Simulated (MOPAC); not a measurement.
BBr₃: frequency calculation

The run: frequency calculation of BBr₃, SMILES BrB(Br)Br. Method and program: MNDOD, closed shell (MOPAC 23.2.5).

The geometry was optimised with MNDOD.

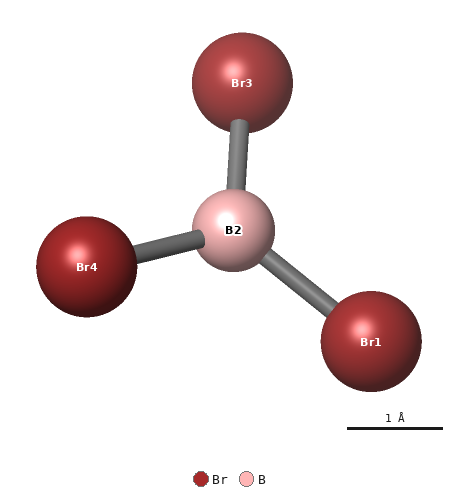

Figure 1. The structure (ball-and-stick view, seen at a tilt; atoms are numbered from 1 in the order of the input).

## Input (job.mop)
```
MNDOD FORCE THERMO THREADS=1 AUX(PRECISION=6)
BBr3

Br    -1.512178 +1    -0.920806 +1     0.569472 +1
B      0.002690 +1     0.003306 +1     0.000169 +1
Br     1.676457 +1    -0.435401 +1     0.692282 +1
Br    -0.155905 +1     1.365858 +1    -1.261230 +1
```

Machine: 1 thread of Intel Xeon (Emerald Rapids), 16 GiB of memory available, shared host.

Launched with:
```bash
mopac job.mop
```

## The program's output
```
MOPAC v23.2.5
MNDOD CALCULATION RESULTS

 *  MNDOD      - The MNDOD Hamiltonian to be used
 *  FORCE      - FORCE CALCULATION SPECIFIED
 *  THREADS=1  - MULTI-THREADING NOT USED
 *  AUX        - OUTPUT AUXILIARY INFORMATION
 *  THERMO     - THERMODYNAMIC QUANTITIES TO BE CALCULATED
MNDOD FORCE THERMO THREADS=1 AUX(PRECISION=6)
 BBr3

   ATOM   CHEMICAL          X               Y               Z
  NUMBER   SYMBOL      (ANGSTROMS)     (ANGSTROMS)     (ANGSTROMS)

     1      Br         -1.51217800  *  -0.92080600  *   0.56947200  *
     2       B          0.00269000  *   0.00330600  *   0.00016900  *
     3      Br          1.67645700  *  -0.43540100  *   0.69228200  *
     4      Br         -0.15590500  *   1.36585800  *  -1.26123000  *

          CARTESIAN COORDINATES

    NO.       ATOM           X           Y           Z

     1        Br         -1.5122     -0.9208      0.5695
     2         B          0.0027      0.0033      0.0002
     3        Br          1.6765     -0.4354      0.6923
     4        Br         -0.1559      1.3659     -1.2612

           Empirical Formula: Br3 B  =     4 atoms

      MOLECULAR POINT GROUP   :   D3h

      RHF CALCULATION, NO. OF DOUBLY OCCUPIED LEVELS = 12

          HEAT OF FORMATION =     -50.924182 KCALS/MOLE

          CARTESIAN COORDINATE DERIVATIVES

   NUMBER  ATOM         X            Y            Z

     1      Br      0.002292     0.017559     0.003317
     2       B     -0.002008    -0.025459    -0.009952
     3      Br     -0.007998    -0.009067     0.003318
     4      Br      0.007713     0.016967     0.003317

 DIPOLE           X         Y         Z       TOTAL
 POINT-CHG.    -0.000    -0.001     0.000     0.001
 HYBRID        -0.000    -0.000    -0.000     0.000
 SUM           -0.000    -0.001    -0.000     0.001

          GRADIENT NORM =   0.03989

          MOLECULAR WEIGHT =  250.52

          ROTATIONAL CONSTANTS IN CM(-1)

          A =    0.04050424   B =    0.04049598   C =    0.02025006

           PRINCIPAL MOMENTS OF INERTIA IN UNITS OF 10**(-40)*GRAM-CM**2

          A =      691.1373   B =      691.2783   C =     1382.4155

          ORIENTATION OF MOLECULE IN FORCE CALCULATION

    NO.       ATOM         X         Y         Z

     1         Br      -1.8636   -0.0001   -0.0001
     2          B      -0.0000   -0.0001   -0.0001
     3         Br       0.9316    1.6139   -0.0001
     4         Br       0.9321   -1.6138    0.0001

    FIRST DERIVATIVES WILL BE USED IN THE CALCULATION OF SECOND DERIVATIVES

          ESTIMATED TIME TO COMPLETE CALCULATION =        0.00 SECONDS

    FOR POINT-GROUP D3h  THERE ARE  12 UNIQUE SYMMETRY FUNCTIONS.

 STEP:   1 TIME =     0.00 SECS, INTEGRAL =      0.00 TIME LEFT: 172800.00
 STEP:   2 TIME =     0.01 SECS, INTEGRAL =      0.01 TIME LEFT: 172799.99
 STEP:   3 TIME =     0.01 SECS, INTEGRAL =      0.02 TIME LEFT: 172799.98
 STEP:   4 TIME =     0.01 SECS, INTEGRAL =      0.02 TIME LEFT: 172799.98
 STEP:   5 TIME =     0.01 SECS, INTEGRAL =      0.03 TIME LEFT: 172799.97
 STEP:   6 TIME =     0.01 SECS, INTEGRAL =      0.04 TIME LEFT: 172799.96
 STEP:   7                       INTEGRAL =      0.04 TIME LEFT: 172799.96
 STEP:   8                       INTEGRAL =      0.04 TIME LEFT: 172799.96
 STEP:   9                       INTEGRAL =      0.04 TIME LEFT: 172799.96
 STEP:  10                       INTEGRAL =      0.04 TIME LEFT: 172799.96
 STEP:  11                       INTEGRAL =      0.04 TIME LEFT: 172799.96
 STEP:  12                       INTEGRAL =      0.04 TIME LEFT: 172799.96

(To convert to Hartree/Bohr^2, multiply by (10^(-21) x N x a0^2)/(4.184 x 627.51) =  0.0642)

           FORCE MATRIX IN MILLIDYNES/ANGSTROM

                 Br  1       B  2      Br  3      Br  4
 ------------------------------------------------------
    Br    1   4.284527
     B    2   3.318973   7.490008
    Br    3   0.673922   3.318457   4.284527
    Br    4   0.673549   3.318958   0.673549   4.284527

          HEAT OF FORMATION =     -50.924182 KCALS/MOLE

          ZERO POINT ENERGY       4.232 KCAL/MOL

           NORMAL COORDINATE ANALYSIS (Total motion = 1 Angstrom)

   Root No.       1         2         3         4         5         6

                 1 E'      1 E'      1 A1'     1 A2"     2 E'      2 E'

                 164.9     164.9     333.8     408.8     944.0     944.0

           1   -0.1554    0.1932    0.3333    0.0000   -0.0720   -0.0164
           2   -0.2090   -0.1681    0.0000   -0.0000    0.0007   -0.0033
           3    0.0000    0.0000    0.0000   -0.0397    0.0000    0.0000
           4   -0.1413    0.1756   -0.0000   -0.0000    0.8345    0.1903
           5    0.1756    0.1413    0.0000    0.0001   -0.1897    0.8368
           6   -0.0000   -0.0000    0.0000    0.8808    0.0000   -0.0000
           7    0.2614    0.0316   -0.1666    0.0000   -0.0137   -0.0345
           8   -0.0474    0.2487   -0.2887   -0.0000   -0.0173   -0.0617
           9    0.0000   -0.0000    0.0000   -0.0397   -0.0000   -0.0000
          10   -0.0870   -0.2486   -0.1667    0.0000   -0.0272    0.0252
          11    0.2327   -0.0997    0.2887   -0.0000    0.0422   -0.0482
          12   -0.0000   -0.0000   -0.0000   -0.0397   -0.0000    0.0000

           MASS-WEIGHTED COORDINATE ANALYSIS (NORMAL COORDINATES)

   Root No.       1         2         3         4         5         6

                 1 E'      1 E'      1 A1'     1 A2"     2 E'      2 E'

                 164.9     164.9     333.8     408.8     944.0     944.0

           1   -0.3148    0.4448    0.5774    0.0000   -0.2194   -0.0514
           2   -0.4812   -0.3407    0.0001   -0.0000    0.0023   -0.0100
           3    0.0000    0.0000    0.0000   -0.1199    0.0000    0.0000
           4   -0.1053    0.1487   -0.0000   -0.0000    0.9358    0.2190
           5    0.1487    0.1053    0.0000    0.0001   -0.2190    0.9358
           6   -0.0000   -0.0000   -0.0000    0.9782    0.0000   -0.0001
           7    0.5778    0.0341   -0.2886    0.0000   -0.0411   -0.1053
           8   -0.0706    0.5519   -0.5000   -0.0000   -0.0516   -0.1883
           9    0.0000   -0.0000    0.0000   -0.1199   -0.0000   -0.0000
          10   -0.2242   -0.5335   -0.2887    0.0000   -0.0836    0.0761
          11    0.4971   -0.2500    0.5000   -0.0000    0.1298   -0.1458
          12   -0.0000   -0.0000   -0.0000   -0.1199   -0.0000    0.0000

          DESCRIPTION OF VIBRATIONS

 VIBRATION          2    1E'         ATOM PAIR     ENERGY CONTRIBUTION    RADIAL
 FREQUENCY           164.86         Br1 -- Br3         +22.9% (120.6%)      0.9%
 TRANSITION DIPOLE   0.6650         B 2 -- Br4         +19.2% (110.3%)      0.2%
 TRAVEL (Ang.)       0.1280         Br3 -- Br4         +17.6% (105.7%)     66.6%
 REDUCED MASS       24.9843         Br1 -- Br4         +16.3% (101.7%)     82.5%
 EFFECTIVE MASS    108.6912         Br1 -- B 2         +12.8% ( 90.0%)     30.6%
 FORCE CONSTANT      0.4001         B 2 -- Br3         +11.2% ( 84.4%)     51.1%

 VIBRATION          3    1A1'        ATOM PAIR     ENERGY CONTRIBUTION    RADIAL
 FREQUENCY           333.80         Br3 -- Br4         +23.0% ( 77.7%)    100.0%
 TRANSITION DIPOLE   0.0000         Br1 -- Br4         +23.0% ( 77.7%)    100.0%
 TRAVEL (Ang.)       0.0871         Br1 -- Br3         +23.0% ( 77.7%)    100.0%
 REDUCED MASS       26.6347         B 2 -- Br4         +10.3% ( 52.0%)    100.0%
 EFFECTIVE MASS     79.9040         B 2 -- Br3         +10.3% ( 52.0%)    100.0%
 FORCE CONSTANT      1.7483         Br1 -- B 2         +10.3% ( 52.0%)    100.0%

 VIBRATION          4    1A2"        ATOM PAIR     ENERGY CONTRIBUTION    RADIAL
 FREQUENCY           408.82         B 2 -- Br4         +33.3% ( 97.1%)      0.0%
 TRANSITION DIPOLE   0.2641         Br1 -- B 2         +33.3% ( 97.1%)      0.0%
 TRAVEL (Ang.)       0.1288         B 2 -- Br3         +33.3% ( 97.1%)      0.0%
 REDUCED MASS        9.9468
 EFFECTIVE MASS     12.4729
 FORCE CONSTANT      0.9794

 VIBRATION          6    2E'         ATOM PAIR     ENERGY CONTRIBUTION    RADIAL
 FREQUENCY           943.97         B 2 -- Br3         +34.6% ( 97.1%)     94.2%
 TRANSITION DIPOLE   6.1462         B 2 -- Br4         +33.3% ( 95.2%)     62.9%
 TRAVEL (Ang.)       0.0869         Br1 -- B 2         +31.6% ( 92.7%)      7.6%
 REDUCED MASS        9.4546         Br3 -- Br4          +0.2% (  8.1%)      5.2%
 EFFECTIVE MASS     13.8632
 FORCE CONSTANT      4.9633

      SYMMETRY NUMBER FOR POINT-GROUP D3h =  6

          SYSTEM IS A GROUND STATE

 BBr3

          MOLECULE IS NOT LINEAR

          THERE ARE  6 GENUINE VIBRATIONS IN THIS SYSTEM
          THIS THERMODYNAMICS CALCULATION IS LIMITED TO
          MOLECULES WHICH HAVE NO INTERNAL ROTATIONS

                    CALCULATED THERMODYNAMIC PROPERTIES
                                          *
   TEMP. (K)   PARTITION FUNCTION   H.O.F.    ENTHALPY  HEAT CAPACITY ENTROPY
                                   KCAL/MOL   CAL/MOLE    CAL/K/MOL  CAL/K/MOL

 298.00  VIB.     0.4920D+01                  1258.7714     7.7142     7.3904
         ROT.     0.1528D+06                   888.3052     2.9809    26.7027
         INT.     0.7518D+06                  2147.0766    10.6951    34.0931
         TRA.     0.3834D+28                  1480.5087     4.9681    42.4533
         TOT.                      -50.924    3627.5853    15.6633    76.5464

 200.00  VIB.     0.2412D+01                   580.9851     6.0138     4.6549
         ROT.     0.8402D+05                   596.1780     2.9809    25.5140
         INT.     0.2027D+06                  1177.1631     8.9947    30.1689
         TRA.     0.2108D+28                   993.6300     4.9681    40.4722
         TOT.                      -52.381    2170.7931    13.9628    70.6411

 210.00  VIB.     0.2595D+01                   642.1549     6.2187     4.9533
         ROT.     0.9040D+05                   625.9869     2.9809    25.6595
         INT.     0.2346D+06                  1268.1418     9.1996    30.6127
         TRA.     0.2268D+28                  1043.3115     4.9681    40.7145
         TOT.                      -52.240    2311.4533    14.1677    71.3273

 220.00  VIB.     0.2793D+01                   705.3295     6.4149     5.2471
         ROT.     0.9693D+05                   655.7958     2.9809    25.7981
         INT.     0.2707D+06                  1361.1253     9.3958    31.0453
         TRA.     0.2432D+28                  1092.9930     4.9681    40.9457
         TOT.                      -52.098    2454.1183    14.3639    71.9909

 230.00  VIB.     0.3005D+01                   770.4262     6.6032     5.5365
         ROT.     0.1036D+06                   685.6047     2.9809    25.9306
         INT.     0.3114D+06                  1456.0309     9.5841    31.4671
         TRA.     0.2600D+28                  1142.6745     4.9681    41.1665
         TOT.                      -51.953    2598.7054    14.5523    72.6336

 240.00  VIB.     0.3234D+01                   837.3703     6.7844     5.8214
         ROT.     0.1104D+06                   715.4136     2.9809    26.0575
         INT.     0.3571D+06                  1552.7839     9.7653    31.8789
         TRA.     0.2771D+28                  1192.3560     4.9681    41.3779
         TOT.                      -51.807    2745.1399    14.7335    73.2568

 250.00  VIB.     0.3479D+01                   906.0927     6.9590     6.1019
         ROT.     0.1174D+06                   745.2225     2.9809    26.1792
         INT.     0.4085D+06                  1651.3152     9.9399    32.2811
         TRA.     0.2946D+28                  1242.0375     4.9681    41.5807
         TOT.                      -51.658    2893.3527    14.9080    73.8618

 260.00  VIB.     0.3742D+01                   976.5290     7.1273     6.3781
         ROT.     0.1245D+06                   775.0314     2.9809    26.2961
         INT.     0.4660D+06                  1751.5604    10.1082    32.6742
         TRA.     0.3124D+28                  1291.7190     4.9681    41.7756
         TOT.                      -51.508    3043.2794    15.0763    74.4498

 270.00  VIB.     0.4023D+01                  1048.6181     7.2896     6.6502
         ROT.     0.1318D+06                   804.8403     2.9809    26.4086
         INT.     0.5302D+06                  1853.4584    10.2705    33.0588
         TRA.     0.3306D+28                  1341.4005     4.9681    41.9631
         TOT.                      -51.357    3194.8589    15.2386    75.0218

 280.00  VIB.     0.4324D+01                  1122.3016     7.4462     6.9181
         ROT.     0.1392D+06                   834.6492     2.9809    26.5170
         INT.     0.6019D+06                  1956.9508    10.4271    33.4351
         TRA.     0.3492D+28                  1391.0820     4.9681    42.1438
         TOT.                      -51.204    3348.0328    15.3952    75.5789

 290.00  VIB.     0.4647D+01                  1197.5233     7.5972     7.1821
         ROT.     0.1467D+06                   864.4581     2.9809    26.6216
         INT.     0.6816D+06                  2061.9814    10.5781    33.8037
         TRA.     0.3681D+28                  1440.7635     4.9681    42.3181
         TOT.                      -51.049    3502.7449    15.5463    76.1218

 300.00  VIB.     0.4991D+01                  1274.2286     7.7429     7.4421
         ROT.     0.1544D+06                   894.2670     2.9809    26.7227
         INT.     0.7703D+06                  2168.4956    10.7238    34.1648
         TRA.     0.3873D+28                  1490.4450     4.9681    42.4865
         TOT.                      -50.893    3658.9406    15.6920    76.6513

 310.00  VIB.     0.5358D+01                  1352.3647     7.8834     7.6983
         ROT.     0.1621D+06                   924.0759     2.9809    26.8204
         INT.     0.8687D+06                  2276.4406    10.8643    34.5187
         TRA.     0.4068D+28                  1540.1265     4.9681    42.6494
         TOT.                      -50.735    3816.5671    15.8325    77.1681

 320.00  VIB.     0.5750D+01                  1431.8801     8.0188     7.9507
         ROT.     0.1700D+06                   953.8848     2.9809    26.9151
         INT.     0.9777D+06                  2385.7649    10.9997    34.8658
         TRA.     0.4266D+28                  1589.8080     4.9681    42.8072
         TOT.                      -50.576    3975.5729    15.9679    77.6729

 330.00  VIB.     0.6168D+01                  1512.7246     8.1493     8.1995
         ROT.     0.1781D+06                   983.6937     2.9809    27.0068
         INT.     0.1098D+07                  2496.4183    11.1302    35.2063
         TRA.     0.4468D+28                  1639.4895     4.9681    42.9600
         TOT.                      -50.416    4135.9078    16.0983    78.1663

 340.00  VIB.     0.6613D+01                  1594.8492     8.2749     8.4446
         ROT.     0.1862D+06                  1013.5026     2.9809    27.0958
         INT.     0.1231D+07                  2608.3518    11.2558    35.5404
         TRA.     0.4672D+28                  1689.1710     4.9681    43.1083
         TOT.                      -50.254    4297.5228    16.2239    78.6487

 350.00  VIB.     0.7086D+01                  1678.2066     8.3958     8.6863
         ROT.     0.1945D+06                  1043.3115     2.9809    27.1822
         INT.     0.1378D+07                  2721.5181    11.3767    35.8684
         TRA.     0.4880D+28                  1738.8525     4.9681    43.2523
         TOT.                      -50.091    4460.3706    16.3448    79.1208

 360.00  VIB.     0.7590D+01                  1762.7502     8.5122     8.9244
         ROT.     0.2029D+06                  1073.1204     2.9809    27.2662
         INT.     0.1540D+07                  2835.8706    11.4931    36.1906
         TRA.     0.5091D+28                  1788.5340     4.9681    43.3923
         TOT.                      -49.927    4624.4046    16.4612    79.5829

 370.00  VIB.     0.8126D+01                  1848.4353     8.6241     9.1592
         ROT.     0.2114D+06                  1102.9293     2.9809    27.3478
         INT.     0.1718D+07                  2951.3646    11.6050    36.5070
         TRA.     0.5304D+28                  1838.2155     4.9681    43.5284
         TOT.                      -49.762    4789.5801    16.5732    80.0354

 380.00  VIB.     0.8695D+01                  1935.2182     8.7318     9.3906
         ROT.     0.2200D+06                  1132.7382     2.9809    27.4273
         INT.     0.1913D+07                  3067.9564    11.7126    36.8179
         TRA.     0.5521D+28                  1887.8970     4.9681    43.6609
         TOT.                      -49.596    4955.8534    16.6808    80.4788

 390.00  VIB.     0.9299D+01                  2023.0566     8.8353     9.6188
         ROT.     0.2288D+06                  1162.5471     2.9809    27.5047
         INT.     0.2128D+07                  3185.6037    11.8161    37.1235
         TRA.     0.5740D+28                  1937.5785     4.9681    43.7900
         TOT.                      -49.429    5123.1822    16.7843    80.9135

 400.00  VIB.     0.9940D+01                  2111.9098     8.9347     9.8437
         ROT.     0.2376D+06                  1192.3560     2.9809    27.5802
         INT.     0.2362D+07                  3304.2658    11.9156    37.4239
         TRA.     0.5962D+28                  1987.2600     4.9681    43.9157
         TOT.                      -49.260    5291.5258    16.8838    81.3397

   *: NOTE: HEATS OF FORMATION ARE RELATIVE TO THE
            ELEMENTS IN THEIR STANDARD STATE AT 298K
              (=  Standard Enthalpy of Formation).

            Hvib:  Zero-point energy is not included.
                   frequencies of less than zero cm-1 are not included.
            Hrot = (3/2)RT
            Htra = (3/2)RT + pV = (5/2)RT

            Heat capacity is Cp, not Cv

           FORCE CONSTANT IN CARTESIAN COORDINATES (Millidynes/A)

    ATOM   CHEMICAL       X               Y               Z
   NUMBER   SYMBOL  FORCE CONSTANT  FORCE CONSTANT  FORCE CONSTANT

      1      Br        4.258864        0.449390        0.114101
      2       B        5.247326        5.247326        1.018468
      3      Br        1.401286        3.306967        0.114101
      4      Br        1.402231        3.306023        0.114101

 *                    *
 * JOB ENDED NORMALLY *
 *                    *

 TOTAL JOB TIME:             0.05 SECONDS

 == MOPAC DONE ==
```

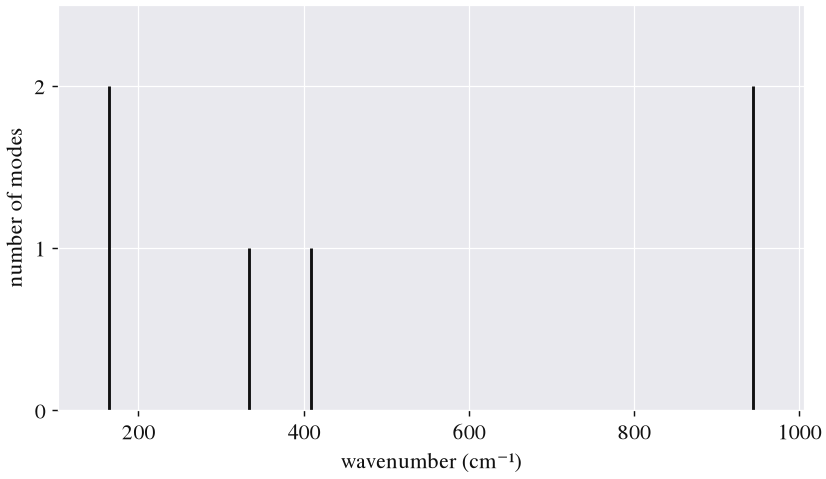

Figure 2. Harmonic vibrational wavenumbers from the force constants; neighbouring modes closer than 4 cm⁻¹ are counted in one stick. 6 modes from 165 to 944 cm⁻¹, none imaginary.

## Summary

```json
{"quantity": "outcome", "value": "converged"}
{"quantity": "heat of formation", "value": "−50.92 kcal/mol"}
{"quantity": "basis functions", "value": "31"}
{"quantity": "zero-point energy", "value": "0.006743 hartree"}
{"quantity": "wavenumbers, lowest and highest", "value": "165 and 944 cm⁻¹"}
{"quantity": "peak memory", "value": "0.07 GiB"}
```

## Remarks

MOPAC's energies along a path are heats of formation.
